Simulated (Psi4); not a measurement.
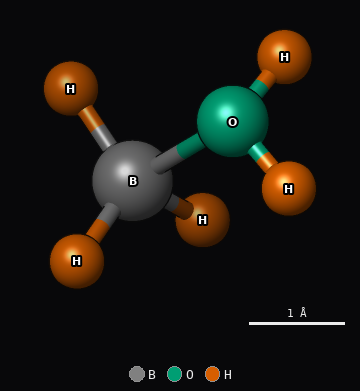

**Figure 1.** The input geometry (ball-and-stick view, seen at a tilt). Bond lengths as drawn: B–H 1.20 to 1.21 Å, B–O 1.69 Å and H–O 0.96 Å.

**Run report: BH$_{5}$O, property calculation**

- system: BH$_{5}$O, SMILES [BH3-][OH2+]
- method: PBE0/def2-TZVPP, RKS, dispersion D4 (Psi4 1.11)

The geometry was optimised with PBE0/def2-TZVP.

### Input (run.py)
```python
import psi4

psi4.set_memory('3300 MB')
psi4.set_num_threads(2)
psi4.set_output_file('run.log', False)

molecule = psi4.geometry("""
0 1
B     -0.305574    -0.521211    -0.322362
O      0.368157     0.591725     0.752872
H      0.295511    -1.528199    -0.049026
H     -1.467568    -0.501807    -0.007117
H     -0.058254    -0.051963    -1.410313
H     -0.031680     1.453386     0.589654
H      1.308928     0.670993     0.558879
units angstrom
symmetry c1
""")

options = {'reference': 'rks', 'scf_type': 'df', 'dft_radial_points': 99, 'dft_spherical_points': 590}
psi4.set_options(options)

E, wfn = psi4.energy('pbe0-d4/def2-TZVPP', molecule=molecule, return_wfn=True)
psi4.oeprop(wfn, 'DIPOLE', 'MULLIKEN_CHARGES', 'LOWDIN_CHARGES', 'WIBERG_LOWDIN_INDICES')
print(f'pbe0-d4/def2-TZVPP energy: {E:.10f} Eh')
for k, v in sorted(psi4.core.scalar_variables().items()):
    print(f'{k:45s} {v:18.10f}')
```

Run on 2 threads of Intel Xeon @ 2.50GHz (Skylake/Cascade Lake), 189 GiB of memory available, shared host.

Launched with:
```bash
python run.py
```

### The program's output
```
h
    h
    h

    -----------------------------------------------------------------------

   => Loading Basis Set <=

    Name: DEF2-TZVPP
    Role: ORBITAL
    Keyword: BASIS

   => PBE0-D4(BJ,EEQ)ATM: Empirical Dispersion <=

        a1 =       0.400856
        a2 =       5.029288
       alp =      16.000000
        s6 =       1.000000
        s8 =       1.200655
        s9 =       1.000000
        ga =       3.000000
        gc =       2.000000
        wf =       6.000000

         ---------------------------------------------------------
                                   SCF
                              RKS Reference
                        2 Threads,   3147 MiB Core
         ---------------------------------------------------------

  ==> Geometry <==

    Molecular point group: c1
    Full point group: C1

    Geometry (in Angstrom), charge = 0, multiplicity = 1:

       Center              X                  Y                   Z               Mass
    ------------   -----------------  -----------------  -----------------  -----------------
         B           -0.385833616397    -0.638837971851    -0.577414363334    11.009305360000
         O            0.287897383603     0.474098028149     0.497819636666    15.994914619570
         H            0.215251383603    -1.645825971851    -0.304078363334     1.007825032230
         H           -1.547827616397    -0.619433971851    -0.262169363334     1.007825032230
         H           -0.138513616397    -0.169589971851    -1.665365363334     1.007825032230
         H           -0.111939616397     1.335759028149     0.334601636666     1.007825032230
         H            1.228668383603     0.553366028149     0.303826636666     1.007825032230

  Running in c1 symmetry.

  Rotational constants: A =      2.90395  B =      0.60628  C =      0.58890 [cm^-1]
  Rotational constants: A =  87058.20351  B =  18175.69813  C =  17654.80658 [MHz]
  Nuclear repulsion =   38.207962933628792

  Charge       = 0
  Multiplicity = 1
  Electrons    = 18
  Nalpha       = 9
  Nbeta        = 9

  ==> Algorithm <==

  SCF Algorithm Type is DF.
  DIIS enabled.
  MOM disabled.
  Fractional occupation disabled.
  Guess Type is SAD.
  Energy threshold   = 1.00e-06
  Density threshold  = 1.00e-06
  Integral threshold = 1.00e-12

  ==> Primary Basis <==

  Basis Set: DEF2-TZVPP
    Blend: DEF2-TZVPP
    Number of shells: 52
    Number of basis functions: 132
    Number of Cartesian functions: 147
    Spherical Harmonics?: true
    Max angular momentum: 3

  ==> DFT Potential <==

   => LibXC <=

    Version 7.1.2

   => Composite Functional: PBE0-D4BJEEQATM <=

    PBE0-d4bjeeqatm Hyb-GGA Exchange-Correlation Functional

    Deriv               =              1
    GGA                 =           TRUE
    Meta                =          FALSE

    Exchange Hybrid     =           TRUE
    MP2 Hybrid          =          FALSE

   => Exchange Functionals <=

    0.7500   Perdew, Burke & Ernzerhof

   => Exact (HF) Exchange <=

    0.2500               HF

   => Correlation Functionals <=

    1.0000   Perdew, Burke & Ernzerhof

   => LibXC Density Thresholds  <==

    XC_HYB_GGA_XC_PBEH:  1.00E-15

   => Molecular Quadrature <=

    Radial Scheme          =       TREUTLER
    Pruning Scheme         =           NONE
    Nuclear Scheme         =       TREUTLER

    Blocking Scheme        =         OCTREE
    BS radius alpha        =              1
    Pruning alpha          =              1
    Radial Points          =             99
    Spherical Points       =            590
    Total Points           =         391818
    Total Blocks           =           2839
    Max Points             =            256
    Max Functions          =            132
    Weights Tolerance      =       1.00E-15

   => Loading Basis Set <=

    Name: (DEF2-TZVPP AUX)
    Role: JKFIT
    Keyword: DF_BASIS_SCF

  ==> Integral Setup <==

  DFHelper Memory: AOs need 0.036 GiB; user supplied 1.012 GiB.
  SCF_SUBTYPE=INCORE selected. In-core MEM_DF algorithm will be used.
  Using in-core AOs.

  ==> MemDFJK: Density-Fitted J/K Matrices <==

    J tasked:                   Yes
    K tasked:                   Yes
    wK tasked:                   No
    Memory [MiB]:              1036
    Algorithm:                 Core
    Schwarz Cutoff:           1E-12
    Mask sparsity (%):       0.0230
    Fitting Condition:        1E-10

   => Auxiliary Basis Set <=

  Basis Set: (DEF2-TZVPP AUX)
    Blend: DEF2-UNIVERSAL-JKFIT
    Number of shells: 80
    Number of basis functions: 242
    Number of Cartesian functions: 282
    Spherical Harmonics?: true
    Max angular momentum: 4

  Cached 100.0% of DFT collocation blocks in 1.293 [GiB].

  Minimum eigenvalue in the overlap matrix is 7.9708600435E-04.
  Reciprocal condition number of the overlap matrix is 1.0733989402E-04.
    Using symmetric orthogonalization.

  ==> Pre-Iterations <==

  SCF Guess: Superposition of Atomic Densities via on-the-fly atomic UHF (no occupation information).

   -------------------------
    Irrep   Nso     Nmo
   -------------------------
     A        132     132
   -------------------------
    Total     132     132
   -------------------------

  ==> Iterations <==

                           Total Energy        Delta E     RMS |[F,P]|

   @DF-RKS iter SAD:  -102.38509644007054   -1.02385e+02   0.00000e+00
   @DF-RKS iter   1:  -102.79286397551655   -4.07768e-01   4.68314e-03 ADIIS/DIIS
   @DF-RKS iter   2:  -102.75553236663613    3.73316e-02   5.55931e-03 ADIIS/DIIS
   @DF-RKS iter   3:  -102.97236608265345   -2.16834e-01   8.16903e-04 ADIIS/DIIS
   @DF-RKS iter   4:  -102.97717852022335   -4.81244e-03   1.45359e-04 ADIIS/DIIS
   @DF-RKS iter   5:  -102.97736572381174   -1.87204e-04   2.24061e-05 DIIS
   @DF-RKS iter   6:  -102.97736997830347   -4.25449e-06   3.48751e-06 DIIS
   @DF-RKS iter   7:  -102.97737005851906   -8.02156e-08   3.81075e-07 DIIS
  Energy and wave function converged.

  ==> Post-Iterations <==

   Electrons on quadrature grid:
      Ntotal   =   17.9999998474 ; deviation = -1.526e-07

    Orbital Energies [Eh]
    ---------------------

    Doubly Occupied:

       1A    -19.308716     2A     -6.735416     3A     -1.143455
       4A     -0.643623     5A     -0.575758     6A     -0.472551
       7A     -0.405879     8A     -0.307057     9A     -0.298805

    Virtual:

      10A     -0.014040    11A      0.057608    12A      0.089665
      13A      0.110543    14A      0.126533    15A      0.144950
      16A      0.181639    17A      0.184437    18A      0.233820
      19A      0.258592    20A      0.328998    21A      0.330425
      22A      0.372964    23A      0.426816    24A      0.435970
      25A      0.488224    26A      0.489488    27A      0.493136
      28A      0.495630    29A      0.560806    30A      0.625189
      31A      0.676133    32A      0.709674    33A      0.733497
      34A      0.759931    35A      0.801213    36A      0.819589
      37A      0.835531    38A      0.851814    39A      0.889415
      40A      0.923493    41A      0.992739    42A      1.074871
      43A      1.151510    44A      1.153811    45A      1.194988
      46A      1.238841    47A      1.324687    48A      1.333945
      49A      1.397319    50A      1.449030    51A      1.463451
      52A      1.505799    53A      1.616809    54A      1.686932
      55A      1.780143    56A      1.791672    57A      1.841974
      58A      1.944087    59A      1.963377    60A      2.052796
      61A      2.098690    62A      2.108281    63A      2.160389
      64A      2.160957    65A      2.176044    66A      2.215908
      67A      2.340592    68A      2.361091    69A      2.379166
      70A      2.472868    71A      2.485492    72A      2.760221
      73A      3.003696    74A      3.021692    75A      3.150309
      76A      3.208373    77A      3.220659    78A      3.231253
      79A      3.264657    80A      3.316302    81A      3.318819
      82A      3.342229    83A      3.351628    84A      3.415191
      85A      3.446707    86A      3.525696    87A      3.609792
      88A      3.746247    89A      3.788076    90A      3.815109
      91A      3.847086    92A      3.915559    93A      3.918147
      94A      3.979958    95A      3.991383    96A      4.005986
      97A      4.034906    98A      4.056855    99A      4.109241
     100A      4.154434   101A      4.220722   102A      4.253125
     103A      4.284707   104A      4.297478   105A      4.422245
     106A      4.517053   107A      4.595842   108A      4.646325
     109A      4.648190   110A      4.686294   111A      4.717084
     112A      4.827820   113A      4.831572   114A      4.964673
     115A      4.975881   116A      4.989582   117A      4.995923
     118A      5.148166   119A      5.633349   120A      6.102595
     121A      6.443636   122A      6.492627   123A      6.606275
     124A      6.617513   125A      6.762619   126A      6.770529
     127A      7.074029   128A      7.304316   129A      7.449510
     130A      7.691632   131A     15.691884   132A     43.770457

    Final Occupation by Irrep:
              A
    DOCC [     9 ]
    NA   [     9 ]
    NB   [     9 ]

  @DF-RKS Final Energy:  -102.97737005851906

   => Energetics <=

    Nuclear Repulsion Energy =             38.2079629336287923
    One-Electron Energy =                -214.7992686247201277
    Two-Electron Energy =                  84.5260961253206915
    DFT Exchange-Correlation Energy =     -10.9105246044855111
    Empirical Dispersion Energy =          -0.0016358882628797
    VV10 Nonlocal Energy =                  0.0000000000000000
    Total Energy =                       -102.9773700585190568

Computation Completed

Properties will be evaluated at   0.000000,   0.000000,   0.000000 [a0]

Properties computed using the SCF density matrix

 Multipole Moments:

 ------------------------------------------------------------------------------------
     Multipole            Electronic (a.u.)      Nuclear  (a.u.)        Total (a.u.)
 ------------------------------------------------------------------------------------

 L = 1.  Multiply by 2.5417464519 to convert [e a0] to [Debye]
 Dipole X            :          0.8083115            0.0371329            0.8454445
 Dipole Y            :          1.3274766            0.0999089            1.4273855
 Dipole Z            :          1.4999604           -0.9405158            0.5594446
 Magnitude           :                                                    1.7507667

 ------------------------------------------------------------------------------------

	total time  =         26 seconds =       0.43 minutes

Properties will be evaluated at   0.000000,   0.000000,   0.000000 [a0]
OEProp: No title given, name of density matrix used for the following properties is 'SCF density'

 Multipole Moments:

 ------------------------------------------------------------------------------------
     Multipole            Electronic (a.u.)      Nuclear  (a.u.)        Total (a.u.)
 ------------------------------------------------------------------------------------

 L = 1.  Multiply by 2.5417464519 to convert [e a0] to [Debye]
 Dipole X            :          0.8083115            0.0371329            0.8454445
 Dipole Y            :          1.3274766            0.0999089            1.4273855
 Dipole Z            :          1.4999604           -0.9405158            0.5594446
 Magnitude           :                                                    1.7507667

 ------------------------------------------------------------------------------------
  Mulliken Charges: (a.u.)
   Center  Symbol    Alpha    Beta     Spin     Total
       1     B     2.64051  2.64051  0.00000 -0.28102
       2     O     4.07077  4.07077  0.00000 -0.14153
       3     H     0.51172  0.51172  0.00000 -0.02343
       4     H     0.51171  0.51171  0.00000 -0.02343
       5     H     0.50751  0.50751  0.00000 -0.01501
       6     H     0.37890  0.37890  0.00000  0.24220
       7     H     0.37889  0.37889  0.00000  0.24222

   Total alpha =  9.00000, Total beta =  9.00000, Total charge = -0.00000

  Lowdin Charges: (a.u.)
   Center  Symbol    Alpha    Beta     Spin     Total
       1     B     2.73325  2.73325  0.00000 -0.46649
       2     O     3.67894  3.67894  0.00000  0.64212
       3     H     0.51320  0.51320  0.00000 -0.02641
       4     H     0.51321  0.51321  0.00000 -0.02642
       5     H     0.51671  0.51671  0.00000 -0.03343
       6     H     0.52235  0.52235  0.00000 -0.04469
       7     H     0.52234  0.52234  0.00000 -0.04468

  Total alpha =  9.00000, Total beta =  9.00000, Total charge = -0.00000

  Wiberg Bond Indices using Orthogonal Lowdin Orbitals:

  Irrep: 1 Size: 7 x 7

                 1                   2                   3                   4                   5

    1     0.00000000000000     0.87400810316321     0.97274894833660     0.97278187503050     0.97639373883947
    2     0.87400810316321     0.00000000000000     0.04418890530865     0.04417667487253     0.04576623768044
    3     0.97274894833660     0.04418890530865     0.00000000000000     0.06119724260238     0.06057557149294
    4     0.97278187503050     0.04417667487253     0.06119724260238     0.00000000000000     0.06057920875073
    5     0.97639373883947     0.04576623768044     0.06057557149294     0.06057920875073     0.00000000000000
    6     0.11624413378900     1.24987920401015     0.00785595301473     0.00682735873633     0.00707693133082
    7     0.11628299615520     1.24984506978916     0.00685144402975     0.00785147276039     0.00706742551238

                 6                   7

    1     0.11624413378900     0.11628299615520
    2     1.24987920401015     1.24984506978916
    3     0.00785595301473     0.00685144402975
    4     0.00682735873633     0.00785147276039
    5     0.00707693133082     0.00706742551238
    6     0.00000000000000     0.15042798499347
    7     0.15042798499347     0.00000000000000

  Atomic Valences:

 #  #
 Irrep: 1
      1:    4.028459795313984
      2:    3.507864194824132
      3:    1.153418064785045
      4:    1.153413832752864
      5:    1.157459113606783
      6:    1.538311565874503
      7:    1.538326393240343
```

### Standard output
```
pbe0-d4/def2-TZVPP energy: -102.9773700585 Eh
CURRENT ENERGY                                   -102.9773700585
CURRENT REFERENCE ENERGY                         -102.9773700585
DD SOLVATION ENERGY                                 0.0000000000
DFT FUNCTIONAL TOTAL ENERGY                      -102.9757341703
DFT TOTAL ENERGY                                 -102.9773700585
DFT VV10 ENERGY                                     0.0000000000
DFT XC ENERGY                                     -10.9105246045
DISPERSION CORRECTION ENERGY                       -0.0016358883
GRID ELECTRONS ALPHA                                8.9999999237
GRID ELECTRONS BETA                                 8.9999999237
GRID ELECTRONS TOTAL                               17.9999998474
NUCLEAR REPULSION ENERGY                           38.2079629336
ONE-ELECTRON ENERGY                              -214.7992686247
PBE0-D4(BJ,EEQ)ATM DISPERSION CORRECTION ENERGY      -0.0016358883
PCM POLARIZATION ENERGY                             0.0000000000
PE ENERGY                                           0.0000000000
SCF ITERATION ENERGY                             -102.9773700585
SCF ITERATIONS                                      7.0000000000
SCF TOTAL ENERGY                                 -102.9773700585
TWO-ELECTRON ENERGY                                84.5260961253
XC GRID RADIAL POINTS                              99.0000000000
XC GRID SPHERICAL POINTS                          590.0000000000
XC GRID TOTAL POINTS                           391818.0000000000
```

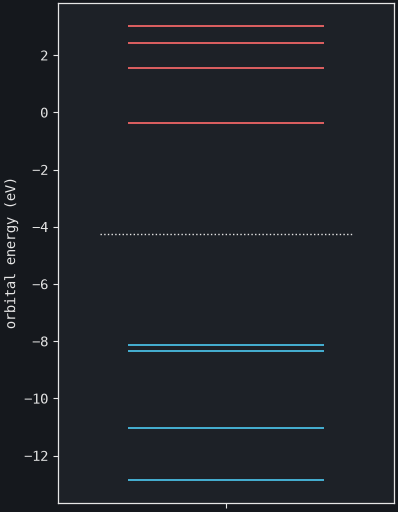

**Figure 2.** Orbital energies near the frontier; the dotted line parts filled from empty levels, and levels within 0.02 eV of each other stand side by side. Highest filled −8.13 eV, lowest empty −0.38 eV, 7.75 eV apart.

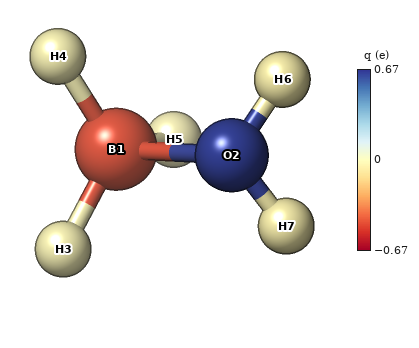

**Figure 3.** Löwdin charges, as the colour of each atom (ball-and-stick view, seen at a tilt; atoms are numbered from 1 in the order of the input). By element: B −0.47, O +0.64 and H −0.04 to −0.03 e.

### Key numbers

- outcome: converged
- total energy: −102.977370 hartree
- dispersion energy: −0.001636 hartree
- basis functions: 132
- HOMO: −8.13 eV
- LUMO: −0.38 eV
- dipole moment: 4.45 D
- wall time: 29 s (CPU time 59 s)
- peak memory: 1.6 GiB
